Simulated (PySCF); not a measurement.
NMR shielding calculation of C₂H₇NOSi

The run: NMR shielding calculation of C₂H₇NOSi. Method and program: GIAO wB97X-D/pcSseg-1 NMR shielding, non-relativistic, gas phase (PySCF 2.14.0).

The geometry comes from this level: GFN2-xTB. Figures and captions count atoms from 1; the log counts them from 0 in places.

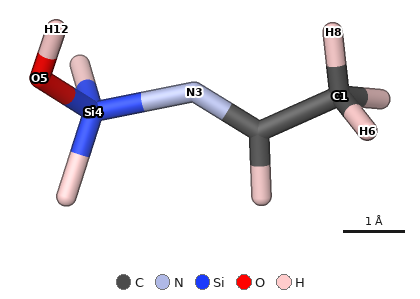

Figure 1. The input geometry (stick view, seen at a tilt; atoms are numbered from 1 in the order of the input).

Input
```
{"job": {"kind": "nmr", "xc": "wB97X-D", "basis": "pcSseg-1", "pop": false}, "charge": 0, "multiplicity": 1}
C      2.202500    -0.032909    -0.180567
C      0.858038    -0.179467     0.445140
N     -0.199067    -0.057898    -0.208826
Si    -1.876528    -0.212472     0.159944
O     -2.621274     1.069023    -0.506939
H      2.749500     0.769340     0.313141
H      2.770050    -0.952485    -0.042715
H      2.109718     0.183775    -1.240938
H      0.878060    -0.398490     1.523022
H     -2.244601    -1.469820    -0.491576
H     -2.309988    -0.126146     1.548864
H     -2.315209     1.406864    -1.344576
```

The first line tells a small driver script what to run in PySCF; the rest is the geometry in Å.

Run as:
```bash
OMP_NUM_THREADS=1 python <driver script> task.json out
```

The program's output
```
coarse grid: 10288 points
cycle   1  E = -499.6560711245  dE =  5.989e-01  |g| = 8.043e-01  |ddm| = 2.992e+00
cycle   2  E = -499.6212928219  dE =  3.478e-02  |g| = 9.527e-01  |ddm| = 1.187e+00
cycle   3  E = -499.7827487541  dE = -1.615e-01  |g| = 4.844e-02  |ddm| = 6.512e-01
cycle   4  E = -499.7832609190  dE = -5.122e-04  |g| = 3.182e-02  |ddm| = 6.093e-02
cycle   5  E = -499.7834748642  dE = -2.139e-04  |g| = 9.643e-03  |ddm| = 3.146e-02
cycle   6  E = -499.7834954989  dE = -2.063e-05  |g| = 3.402e-03  |ddm| = 9.442e-03
cycle   7  E = -499.7834983985  dE = -2.900e-06  |g| = 7.087e-04  |ddm| = 4.538e-03
final grid: 94152 points
cycle   8  E = -499.8241947659  dE = -1.125e-04  |g| = 6.004e-03  |ddm| = 2.827e-02
cycle   9  E = -499.8241932312  dE =  1.535e-06  |g| = 6.906e-03  |ddm| = 1.025e-02
cycle  10  E = -499.8242024846  dE = -9.253e-06  |g| = 7.537e-04  |ddm| = 4.611e-03
cycle  11  E = -499.8242026176  dE = -1.329e-07  |g| = 2.889e-04  |ddm| = 1.105e-03
cycle  12  E = -499.8242026410  dE = -2.341e-08  |g| = 8.537e-05  |ddm| = 4.591e-04
cycle  13  E = -499.8242026429  dE = -1.880e-09  |g| = 2.961e-05  |ddm| = 1.211e-04
cycle  14  E = -499.8242026431  dE = -2.696e-10  |g| = 1.070e-05  |ddm| = 6.093e-05
```

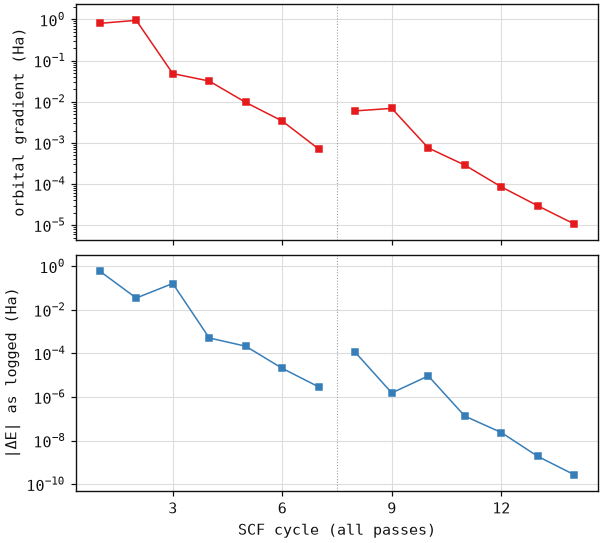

Figure 2. Convergence of the self-consistent field: orbital gradient and size of the energy change against the SCF cycle. The dotted line marks the change from a coarse to the final integration grid. The first 7 cycles use a coarse grid, the final grid takes over at cycle 8, and the field converges after 14 cycles in all.

```
converged SCF energy = -499.8242026431

GIAO shielding tensors (ppm)
atom      isotropic    diamagn.    paramagn.     s11        s22        s33       span
  0 C      153.599     250.324     -96.726    135.743    136.958    188.096     52.353
  1 C       10.177     253.342    -243.165    -82.081    -17.412    130.024    212.105
  2 N     -121.261     332.892    -454.153   -430.129   -158.360    224.706    654.834
  3 Si     384.799     880.006    -495.207    353.048    370.064    431.284     78.236
  4 O      307.954     388.238     -80.284    270.925    307.189    345.748     74.823
  5 H       29.603      28.991       0.612     27.438     27.819     33.550      6.112
  6 H       29.624      28.750       0.874     27.420     27.849     33.604      6.184
  7 H       29.781      30.302      -0.520     26.847     28.760     33.737      6.891
  8 H       23.137      31.552      -8.414     20.879     23.804     24.729      3.850
  9 H       26.742      30.054      -3.312     23.803     24.930     31.494      7.691
 10 H       26.917      29.783      -2.866     23.874     25.163     31.715      7.841
 11 H       30.210      32.548      -2.338     22.407     25.268     42.956     20.549
```

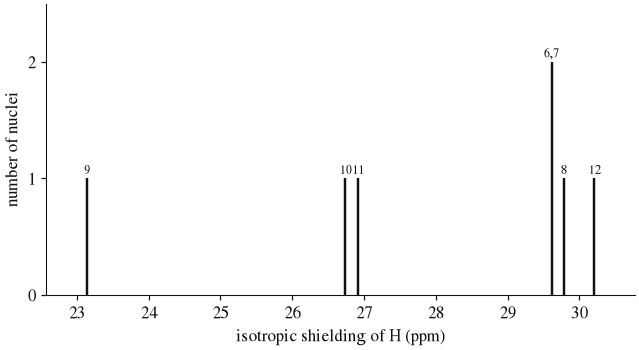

Figure 3. Isotropic shieldings of the hydrogen nuclei in this fixed geometry, labelled by atom number; shielding grows to the right, so chemical shift grows to the left. The least shielded is H9 (23.1 ppm), the most shielded H12 (30.2 ppm).

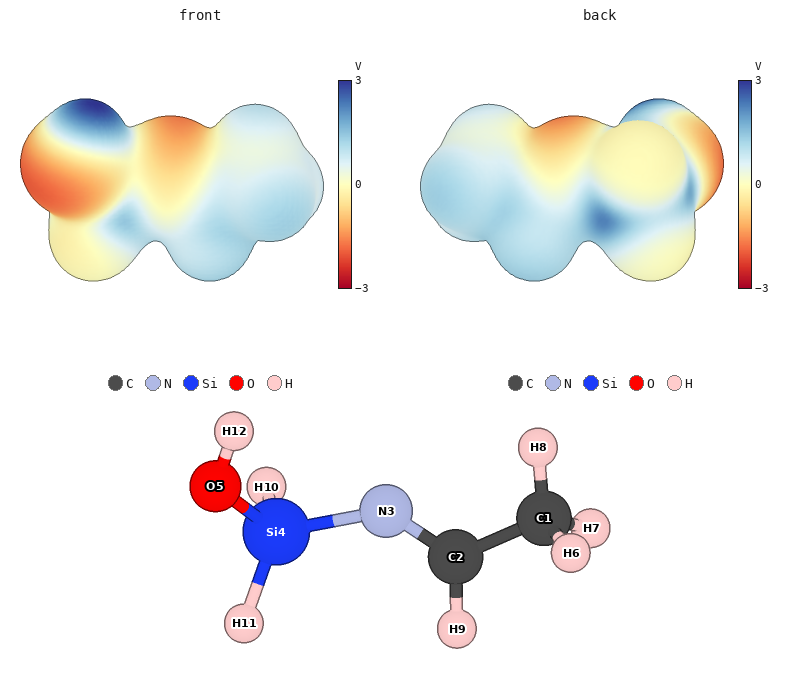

Figure 4. The electrostatic potential painted on the density surface at 0.004 e/bohr³, seen at a tilt and from behind; the colour scale runs from red (negative) to blue (positive). The bare structure is drawn below in the same view. Its dipole moment is 2.47 D.

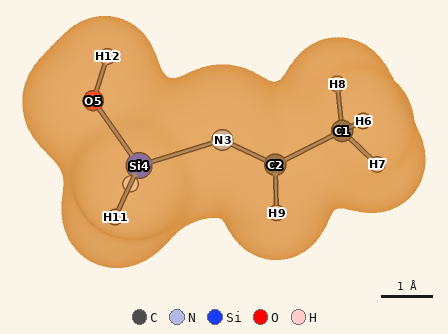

Figure 5. Isosurface of the electron density at 0.05 e/Å³ (orange), seen face on. At this value the surface is in one piece. On the grid the lowest density along these lines, outside the cores, is 2.7 e/Å³ (C–N, 1.25 Å), 1.8 e/Å³ (C–C, 1.49 Å), 1 e/Å³ (Si–O, 1.63 Å) and 0.91 e/Å³ (Si–N, 1.72 Å).

Summary

| quantity | value |
| --- | --- |
| outcome | converged |
| total energy | −499.824203 hartree |
| HOMO | −8.90 eV |
| LUMO | 1.31 eV |
| dipole moment | 2.47 D |
| isotropic shielding, C | 10.2 to 153.6 ppm |
| isotropic shielding, N | −121.3 ppm |
| isotropic shielding, Si | 384.8 ppm |
| isotropic shielding, O | 308.0 ppm |
| isotropic shielding, H | 23.1 to 30.2 ppm |
| hardware | 1 CPU thread, shared host |
| wall time | 14 s |
| peak memory | 0.63 GiB |

Notes

Settings chosen away from the usual ones: wB97X-D/pcSseg-1.

Hardware used: one thread of Arm Neoverse V1. The machine was shared with other jobs.
